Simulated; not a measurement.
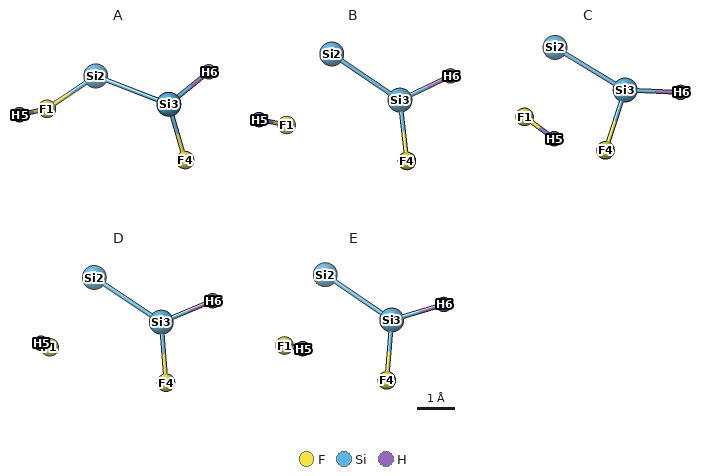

5 geometries from one relaxation of Si2H2F2, in shuffled order. A ball-and-stick model, seen at a tilt.

It is one of the separated reactants of a reaction.

Theory: RKS PBE-D4/def2-SVP. Settings: force threshold 0.03 eV/Å; at most 250 steps.

**Put them in the order of the run, from the start to the converged end.**

A, B, D, E, C. They are steps 0, 5, 14, 22, 30, at +2.831 eV, +0.485 eV, +0.370 eV, +0.332 eV relative to the last. H5 moves most after the best rigid fit: 1.88 Å. By element the largest moves are H 1.88 Å, F 1.39 Å, Si 0.83 Å. Near-neighbour distances that change, for instance: F1–Si2 1.601 → 2.087 Å, Si3–F4 1.601 → 1.748 Å, F1–H5 0.910 → 1.009 Å, Si2–Si3 2.232 → 2.244 Å. Bonds break, among them: F1–Si2 (1.60 → 2.09 Å). Bond angles that change, for instance: Si2–Si3–H6 109.3° → 150.7°, Si2–Si3–F4 120.7° → 104.5°, F4–Si3–H6 106.9° → 104.7°. The energy falls by 2.831 eV in 27 accepted moves (30 points after the start). Largest force component: 7.1 eV/Å at the start, 0.0046 eV/Å at the end. The line search rejected the trial steps at points 8, 12, 16 of the run.

Run time: the run behind this (6 atoms in its input) took 29 s on 2 threads of Arm Neoverse V2. The command was `dft run in.yaml --threads 2 --pin off --events-out ev --progress --plain --max-ram 4352MiB`. The host was shared, and the program was a development build.
